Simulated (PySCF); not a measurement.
**doublet C2H2S− at 4 levels**

Wanted: a comparison of 4 runs (UHF/STO-3G, UHF/3-21G, UB3LYP/6-31G*, USCS-MP2/def2-SVPD) of doublet C2H2S−. Input form: a Python script.

The calculation is run with PySCF 2.14.0.

1 further run of the same task is left out (set aside as unsound or not needed).

## (1) The system as given

The species is C2H2S− (5 atoms), meant as a doublet with charge -1. As SMILES of the parent species, `C#CS`. Geometry: relaxed at PBE0-D4/def2-TZVP. That shape belongs to the parent species and isn't relaxed for this state.

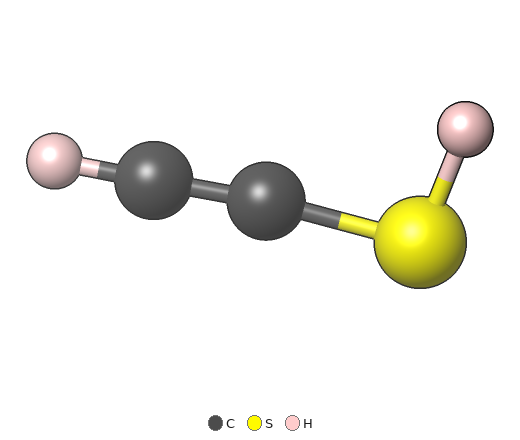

Viewed from a chosen angle; carbon dark grey, sulfur yellow, hydrogen pink.

## (2) The energy at UHF/STO-3G (run 1)

Contents of calc.py:

```python
from pyscf import gto

molecule = gto.Mole()
molecule.atom = '''
C     -1.196800    -0.342000     0.001900
C      0.000700    -0.223700     0.026100
S      1.678900    -0.197600     0.083400
H     -2.256800    -0.433400    -0.021800
H      1.823900     1.123100    -0.131000
'''
molecule.spin = 1
molecule.verbose = 4
molecule.charge = -1
molecule.max_memory = 1860
molecule.basis = 'sto-3g'
molecule.build()

calc0 = molecule.UHF()
calc0.conv_tol = 1e-10
calc0.kernel()
if not calc0.converged:
    calc0 = calc0.newton().run(calc0.mo_coeff, calc0.mo_occ)

e_tot = calc0.e_tot
print('E(%s) = %.9f' % ('HF', e_tot))
```

Started as:

```
$ OMP_NUM_THREADS=1 python calc.py
```

The program printed:

```text
PySCF version 2.14.0

[INPUT] num. atoms = 5
[INPUT] num. electrons = 31
[INPUT] charge = -1
[INPUT] spin (= nelec alpha-beta = 2S) = 1
[INPUT] symmetry False subgroup None
[INPUT] Mole.unit = angstrom
[INPUT] Symbol           X                Y                Z      unit          X                Y                Z       unit  Magmom
[INPUT]  1 C     -1.196800000000  -0.342000000000   0.001900000000 AA   -2.261624225879  -0.646286334601   0.003590479637 Bohr   0.0
[INPUT]  2 C      0.000700000000  -0.223700000000   0.026100000000 AA    0.001322808287  -0.422731734065   0.049321851851 Bohr   0.0
[INPUT]  3 S      1.678900000000  -0.197600000000   0.083400000000 AA    3.172661190532  -0.373409882214   0.157603158789 Bohr   0.0
[INPUT]  4 H     -2.256800000000  -0.433400000000  -0.021800000000 AA   -4.264733917918  -0.819007302386  -0.041196029516 Bohr   0.0
[INPUT]  5 H      1.823900000000   1.123100000000  -0.131000000000 AA    3.446671478594   2.122351410499  -0.247554122318 Bohr   0.0

[... 104 lines left out ...]
converged SCF energy = -468.702389588442  <S^2> = 0.78289705  2S+1 = 2.0326309
E(HF) = -468.702389588
```

Run time: 0.95 s. Hardware: 1 thread of Arm Neoverse V1, shared host; peak memory 0.11 GiB.

## (3) The energy at UHF/3-21G (run 2)

Contents of geometry.xyz:

```xyz
5
C2H2S
C     -1.196800    -0.342000     0.001900
C      0.000700    -0.223700     0.026100
S      1.678900    -0.197600     0.083400
H     -2.256800    -0.433400    -0.021800
H      1.823900     1.123100    -0.131000
```

Contents of calc.py:

```python
from pyscf import gto

mol = gto.M(
    atom='geometry.xyz',
    spin=1,
    charge=-1,
    basis='3-21g',
    verbose=3,
    max_memory=1860,
)

myscf = mol.UHF()
myscf.conv_tol = 1e-10
myscf.kernel()
if not myscf.converged:
    myscf = myscf.newton().run(myscf.mo_coeff, myscf.mo_occ)

energy = myscf.e_tot
print(f'total energy: {energy:.8f} hartree')
```

Started as:

```
$ OMP_NUM_THREADS=1 python calc.py
```

The program printed:

```text
converged SCF energy = -471.80999642684  <S^2> = 0.80935484  2S+1 = 2.0584993
total energy: -471.80999643 hartree
```

It took 1.1 s on 1 thread of Arm Neoverse V1, shared host; peak memory 0.11 GiB.

## (4) A single-point energy at UB3LYP/6-31G(d) (spherical functions) (run 3)

Contents of run.py:

```python
from pyscf import gto, dft

molecule = gto.M(
    atom='''
C     -2.261624    -0.646286     0.003590
C      0.001323    -0.422732     0.049322
S      3.172661    -0.373410     0.157603
H     -4.264734    -0.819007    -0.041196
H      3.446671     2.122351    -0.247554
''',
    max_memory=1860,
    unit='bohr',
    spin=1,
    basis='6-31g*',
    verbose=3,
    charge=-1,
)

mf = dft.UKS(molecule)
mf.xc = 'b3lyp'
mf.grids.level = 5
mf.conv_tol = 1e-10
mf.kernel()
if not mf.converged:
    mf = mf.newton().run(mf.mo_coeff, mf.mo_occ)

e_final = mf.e_tot
print('E(%s) = %.9f' % ('B3LYP', e_final))
```

Started as:

```
$ OMP_NUM_THREADS=1 python run.py
```

The program printed:

```text
WARN: HOMO -0.0530315130890124 >= LUMO -0.0530315130890076

converged SCF energy = -475.424594760796  <S^2> = 0.75479895  2S+1 = 2.0047932
E(B3LYP) = -475.424594761
```

Wall time 20 s (1 thread of Arm Neoverse V1, shared host); peak memory 0.28 GiB.

## (5) The energy at USCS-MP2/def2-SVPD (run 4)

Contents of run.py:

```python
from pyscf import gto, scf, mp

mol = gto.Mole()
mol.atom = [
    ('C', (-1.196800, -0.342000, 0.001900)),
    ('C', (0.000700, -0.223700, 0.026100)),
    ('S', (1.678900, -0.197600, 0.083400)),
    ('H', (-2.256800, -0.433400, -0.021800)),
    ('H', (1.823900, 1.123100, -0.131000)),
]
mol.verbose = 3
mol.basis = 'def2-svpd'
mol.spin = 1
mol.charge = -1
mol.max_memory = 1860
mol.build()

mf = scf.UHF(mol)
mf.conv_tol = 1e-10
mf.kernel()
if not mf.converged:
    mf = mf.newton().run(mf.mo_coeff, mf.mo_occ)

pt = mp.MP2(mf, frozen=7).run()
etot = mf.e_tot + 1.2 * pt.e_corr_os + pt.e_corr_ss / 3
print(f'total energy: {etot:.8f} hartree')
```

Started as:

```
$ OMP_NUM_THREADS=1 python run.py
```

The program printed:

```text
converged SCF energy = -474.10164606478  <S^2> = 0.75213584  2S+1 = 2.0021347
E(UMP2) = -474.519198681379  E_corr = -0.417552616598574
E(SCS-UMP2) = -474.508285119731  E_corr = -0.406639054951045
total energy: -474.50828512 hartree
```

It took 4.5 s on 1 thread of Arm Neoverse V1, shared host; peak memory 0.17 GiB.

## (6) The series

| run | level | integration grid | frozen core orbitals | energy (Eh) | HOMO energy (eV) | LUMO energy (eV) | ⟨S²⟩ | wall time |
| --- | --- | --- | --- | --- | --- | --- | --- | --- |
| 1 | UHF/STO-3G | – | – | -468.702390 | 8.47 | 19.84 | 0.783 | 0.95 s |
| 2 | UHF/3-21G | – | – | -471.809996 | 3.05 | 11.76 | 0.809 | 1.1 s |
| 3 | UB3LYP/6-31G* (spherical functions) | 5 | – | -475.424595 | 4.73 | 7.05 | 0.755 | 20 s |
| 4 | USCS-MP2/def2-SVPD | – | 7 | -474.508285 | 1.72 | 5.50 | 0.752 | 4.5 s |

## (7) Results

| quantity | value |
| --- | --- |
| run 4: total energy | -474.50829 Eh |
| run 4: HOMO energy (Hartree–Fock orbitals) (highest over α and β) | 1.72 eV |
| run 4: LUMO energy (Hartree–Fock orbitals) (lowest over α and β) | 5.50 eV |
| run 4: correlation energy (7 core orbitals frozen) | -406.6 mEh |
| run 4: ⟨S²⟩ of the reference determinant | 0.752 |

In words: In runs 1, 2, 3, 4 the HOMO lies above zero, so the outermost electron may be held by the basis alone. In run 1 the basis is minimal, so the values are rough. All runs together took 26 s, the longest 20 s.
